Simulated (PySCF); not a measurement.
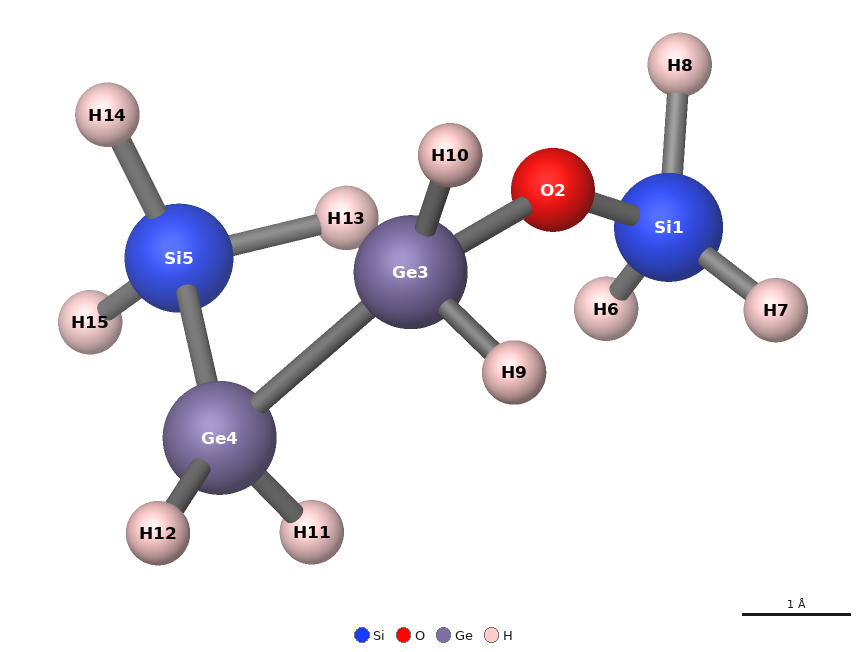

Geometry: a frame of a GFN2-xTB molecular-dynamics simulation, not a minimum.

Estimate the angles O2–Si1–H7, O2–Ge3–Ge4, O2–Ge3–H9, O2–Ge3–H10, Ge3–Ge4–H12, Ge4–Ge3–H9, Ge4–Ge3–H10, Ge4–Si5–H13, Ge4–Si5–H14, Ge4–Si5–H15, Si5–Ge4–H11, Si5–Ge4–H12.

```tsv
angle	degrees
O2–Si1–H7	105.5
O2–Ge3–Ge4	117.3
O2–Ge3–H9	94.3
O2–Ge3–H10	82.2
Ge3–Ge4–H12	102.3
Ge4–Ge3–H9	105.5
Ge4–Ge3–H10	151.9
Ge4–Si5–H13	101.7
Ge4–Si5–H14	109.9
Ge4–Si5–H15	113.5
Si5–Ge4–H11	91.6
Si5–Ge4–H12	150.9
```

Run time: the PBE0/pcSseg-1 NMR shielding run behind this (15 atoms in its input) took 83 s of wall time on one thread (processor not recorded).
